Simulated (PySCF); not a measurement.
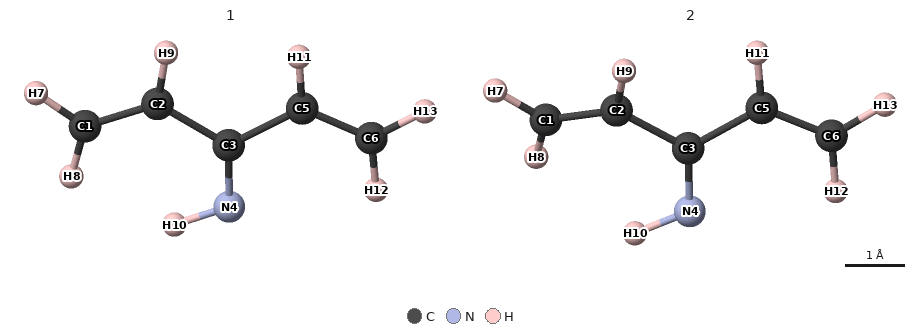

Two geometries of C5H7N, drawn at one scale. One is the start of a relaxation, the other its converged end. A ball-and-stick model, seen at a tilt.

Theory: PBE0-D3(BJ)/def2-SVP geometry optimisation, gas phase in PySCF. 

### Which one is relaxed?

Structure 2 is the relaxed one. The start comes from MMFF94s. The energy falls by 4.69 kJ/mol in 11 geometry steps. The largest move after the best rigid fit is that of H8, 0.52 Å. By element the largest moves are H 0.52 Å, N 0.17 Å, C 0.17 Å. Some distances before and after: C3–N4 1.291 → 1.278 Å, C1–H8 1.083 → 1.095 Å, C5–H11 1.083 → 1.095 Å, C2–H9 1.086 → 1.096 Å. Among the angles between lasting bonds that change: C2–C3–C5 113.3° → 115.4°, C3–C5–H11 118.8° → 116.7°, C2–C1–H8 123.7° → 121.6°. Among other motions, groups turn about C2–C3 by about 25°. Cost: 57 s on 1 thread of Intel(R) Xeon(R) Platinum 8375C CPU @ 2.90GHz, on a shared host.
